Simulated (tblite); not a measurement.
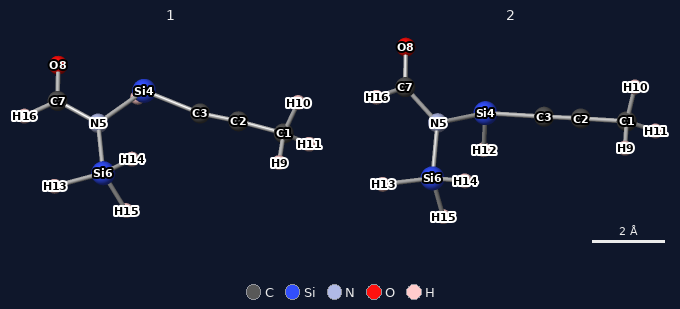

Two geometries of C4H8NOSi2 (multiplicity 2), drawn at one scale. One is the start of a relaxation, the other its converged end. A ball-and-stick model, seen at a tilt.

The calculation used GFN2-xTB geometry optimisation, gas phase in tblite. 

Which one is relaxed?

Structure 1 is the relaxed one. The atom that moves furthest after the best rigid fit is H12 (1.48 Å). By element the largest moves are H 1.48 Å, O 0.83 Å, Si 0.71 Å, C 0.61 Å, N 0.11 Å. Near-neighbour distances that change, for instance: Si4–O8 3.010 → 2.516 Å, C3–Si4 1.883 → 1.830 Å, Si4–N5 1.747 → 1.798 Å, N5–C7 1.368 → 1.330 Å. Bond angles that change, for instance: Si4–N5–C7 119.6° → 105.4°, Si4–N5–Si6 118.0° → 129.1°, C2–C3–Si4 179.3° → 170.1°. Among other motions, groups turn about Si4–N5 by about 55°. The energy falls by 35.3 kJ/mol in 162 geometry steps.

Cost: the GFN2-xTB geometry optimisation behind this (16 atoms in its input) took 1.1 s (wall time) on one thread of Arm Neoverse V2, with a peak memory of 0.18 GiB. The host was shared with other jobs, which can slow a run.
